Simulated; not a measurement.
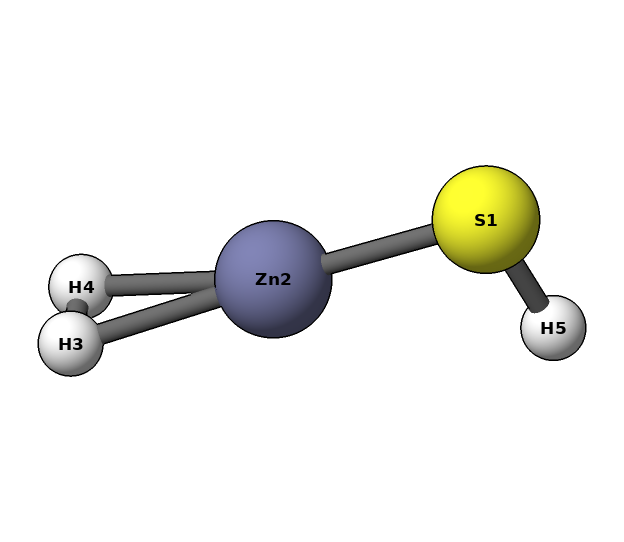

The questions are on Mulliken charges. The species has charge +1 and is a spin singlet. The computed structure is the end point of a PBE-D4/def2-SVP optimisation. No frequency run is at hand to confirm it as a minimum. Properties computed with RKS PBE-D4/def2-SVP.

List the Mulliken charges.

| atom | value (e) |
| --- | --- |
| S1 | −0.02 |
| Zn2 | 0.62 |
| H3 | 0.13 |
| H4 | 0.13 |
| H5 | 0.14 |

Mulliken values depend strongly on the basis set and can even reverse the polarity of a bond.

The run behind this (5 atoms in its input) took 15 s of wall time on 2 threads of Arm Neoverse V1. The host was shared with other jobs. The program was a development build.
